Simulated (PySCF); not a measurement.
**NMR shielding calculation, with input and output: C$_{2}$H$_{16}$N$_{2}$O$_{2}$Si$_{5}$**

- system: C$_{2}$H$_{16}$N$_{2}$O$_{2}$Si$_{5}$
- method: GIAO mPW1PW91/6-31G* NMR shielding, non-relativistic, gas phase (PySCF 2.14.0)

The geometry comes from this level: GFN2-xTB. Figures and captions count atoms from 1; the log counts them from 0 in places.

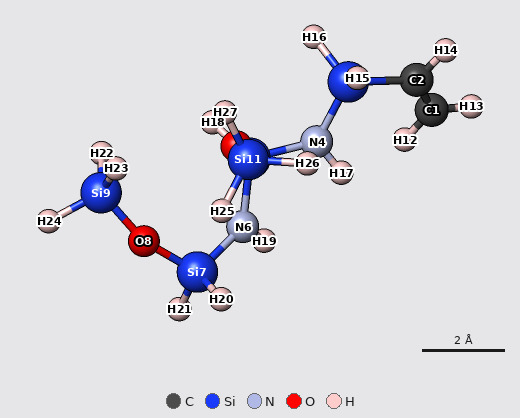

Fig. 1: The input geometry (ball-and-stick view, seen at a tilt; atoms are numbered from 1 in the order of the input).

Input
```
{"job": {"xc": "mPW1PW91", "basis": "6-31G*", "kind": "nmr", "pop": false}, "charge": 0, "multiplicity": 1}
C     -4.528962     1.691722    -0.461894
C     -4.358110     0.632693     0.312945
Si    -2.804808    -0.431402     0.417323
N     -1.514876     0.468623    -0.289071
Si     0.061524    -0.160453    -0.596289
N      1.065625     1.194086    -0.951450
Si     2.771070     1.327478    -0.726726
O      3.480903    -0.117446    -0.780722
Si     3.668591    -1.715546    -0.948534
O      0.631385    -0.978385     0.676716
Si     1.093040    -0.961794     2.226560
H     -3.745755     2.045544    -1.113666
H     -5.450157     2.255286    -0.491008
H     -5.187743     0.320550     0.935470
H     -2.569095    -0.769868     1.830656
H     -2.961489    -1.659172    -0.369072
H     -1.604451     1.470024    -0.262887
H      0.007312    -1.176808    -1.641162
H      0.627584     1.952584    -1.442567
H      3.096615     1.872453     0.591458
H      3.301852     2.103036    -1.846997
H      2.746456    -2.212269    -1.968786
H      3.454570    -2.338205     0.355595
H      5.060214    -1.846710    -1.388110
H      2.431073    -0.379312     2.328395
H      0.142639    -0.181929     3.025508
H      1.065099    -2.378357     2.590479
```

The first line tells a small driver script what to run in PySCF; the rest is the geometry in Å.

Launch command:
```bash
OMP_NUM_THREADS=1 python <driver script> task.json out
```

Log
```
coarse grid: 24512 points
cycle   1  E = -1793.1994224151  dE =  1.225e+00  |g| = 1.165e+00  |ddm| = 4.753e+00
cycle   2  E = -1792.8391451353  dE =  3.603e-01  |g| = 1.768e+00  |ddm| = 2.272e+00
cycle   3  E = -1793.4618069461  dE = -6.227e-01  |g| = 1.504e-01  |ddm| = 1.521e+00
cycle   4  E = -1793.4654659277  dE = -3.659e-03  |g| = 7.591e-02  |ddm| = 1.765e-01
cycle   5  E = -1793.4667081867  dE = -1.242e-03  |g| = 1.501e-02  |ddm| = 7.322e-02
cycle   6  E = -1793.4667656000  dE = -5.741e-05  |g| = 3.088e-03  |ddm| = 1.814e-02
cycle   7  E = -1793.4667681436  dE = -2.544e-06  |g| = 5.646e-04  |ddm| = 3.655e-03
final grid: 212400 points
cycle   8  E = -1793.3296323663  dE = -2.685e-05  |g| = 8.310e-03  |ddm| = 2.686e-02
cycle   9  E = -1793.3296172536  dE =  1.511e-05  |g| = 1.197e-02  |ddm| = 1.633e-02
cycle  10  E = -1793.3296479838  dE = -3.073e-05  |g| = 1.042e-03  |ddm| = 9.654e-03
cycle  11  E = -1793.3296482420  dE = -2.582e-07  |g| = 1.606e-04  |ddm| = 1.018e-03
cycle  12  E = -1793.3296482470  dE = -5.053e-09  |g| = 7.712e-05  |ddm| = 2.215e-04
cycle  13  E = -1793.3296482483  dE = -1.210e-09  |g| = 2.552e-05  |ddm| = 8.049e-05
cycle  14  E = -1793.3296482484  dE = -1.592e-10  |g| = 5.784e-06  |ddm| = 3.055e-05
```

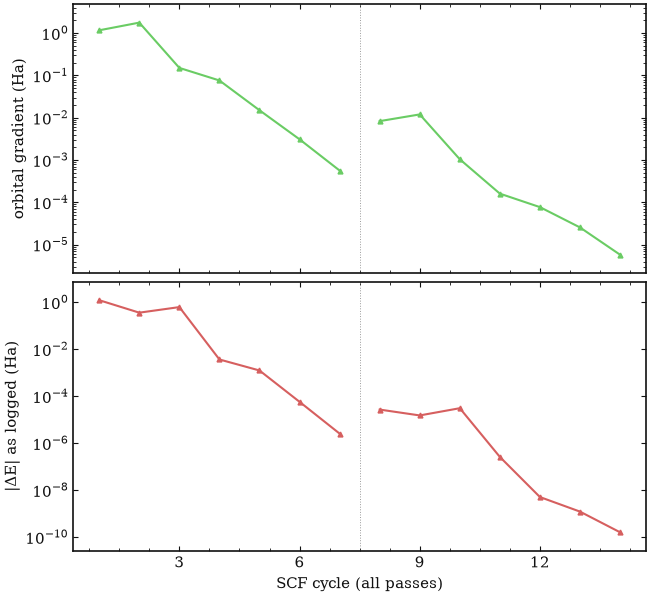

Fig. 2: Convergence of the self-consistent field: orbital gradient and size of the energy change against the SCF cycle. The dotted line marks the change from a coarse to the final integration grid. The first 7 cycles use a coarse grid, the final grid takes over at cycle 8, and the field converges after 14 cycles in all.

```
converged SCF energy = -1793.3296482484

GIAO shielding tensors (ppm)
atom      isotropic    diamagn.    paramagn.     s11        s22        s33       span
  0 C       68.364     257.219    -188.855    -45.597     69.938    180.752    226.349
  1 C       68.966     254.623    -185.658    -32.294     55.663    183.528    215.822
  2 Si     441.285     885.970    -444.685    406.850    433.786    483.219     76.369
  3 N      243.108     330.472     -87.364    219.117    225.158    285.050     65.933
  4 Si     446.519     888.221    -441.702    429.318    448.987    461.251     31.933
  5 N      227.146     327.996    -100.850    188.657    238.050    254.730     66.073
  6 Si     435.279     883.300    -448.021    419.841    429.988    456.007     36.166
  7 O      309.294     395.154     -85.860    249.454    308.606    369.821    120.368
  8 Si     430.269     880.943    -450.673    400.833    403.017    486.959     86.126
  9 O      284.503     399.913    -115.409    253.296    289.633    310.581     57.286
 10 Si     432.074     885.288    -453.214    399.057    408.187    488.977     89.920
 11 H       26.493      36.026      -9.533     23.621     24.953     30.906      7.285
 12 H       26.110      25.904       0.207     23.682     25.467     29.181      5.499
 13 H       26.094      24.931       1.163     25.008     25.808     27.466      2.458
 14 H       27.041      33.498      -6.457     22.217     26.986     31.921      9.705
 15 H       27.049      32.558      -5.509     23.707     25.660     31.779      8.072
 16 H       32.440      38.865      -6.424     23.874     31.761     41.685     17.811
 17 H       26.963      36.396      -9.433     23.351     25.473     32.066      8.715
 18 H       32.390      34.787      -2.397     24.604     30.002     42.564     17.959
 19 H       26.769      32.203      -5.434     23.778     24.792     31.738      7.960
 20 H       27.046      29.399      -2.353     22.880     24.886     33.373     10.492
 21 H       26.942      31.819      -4.877     23.468     26.278     31.080      7.612
 22 H       26.966      31.391      -4.425     23.103     26.929     30.867      7.764
 23 H       26.982      27.301      -0.319     23.094     25.043     32.809      9.715
 24 H       26.943      33.350      -6.407     22.990     26.733     31.105      8.115
 25 H       26.846      33.609      -6.763     22.920     26.106     31.513      8.593
 26 H       27.038      31.884      -4.846     23.675     24.697     32.742      9.068
```

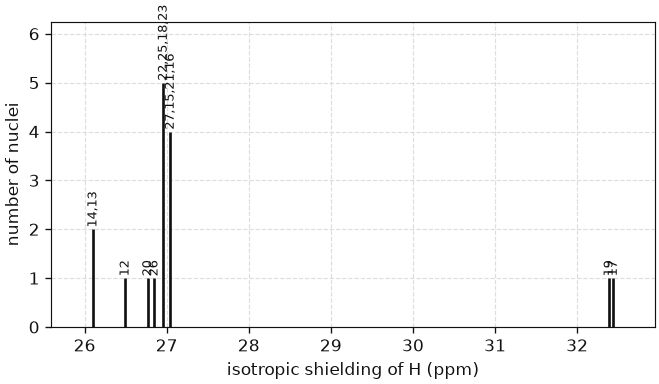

Fig. 3: Isotropic shieldings of the hydrogen nuclei in this fixed geometry, labelled by atom number; shielding grows to the right, so chemical shift grows to the left. The least shielded is H14 (26.1 ppm), the most shielded H17 (32.4 ppm).

Key numbers

```tsv
quantity	value
outcome	converged
total energy	−1793.329648 hartree
HOMO	−7.30 eV
LUMO	−0.06 eV
dipole moment	2.22 D
isotropic shielding, C	68.4 to 69.0 ppm
isotropic shielding, Si	430.3 to 446.5 ppm
isotropic shielding, N	227.1 to 243.1 ppm
isotropic shielding, O	284.5 to 309.3 ppm
isotropic shielding, H	26.1 to 32.4 ppm
hardware	1 CPU thread, shared host
wall time	58 s
peak memory	1.1 GiB
```

Hardware used: one thread of Arm Neoverse V1. The machine was shared with other jobs.
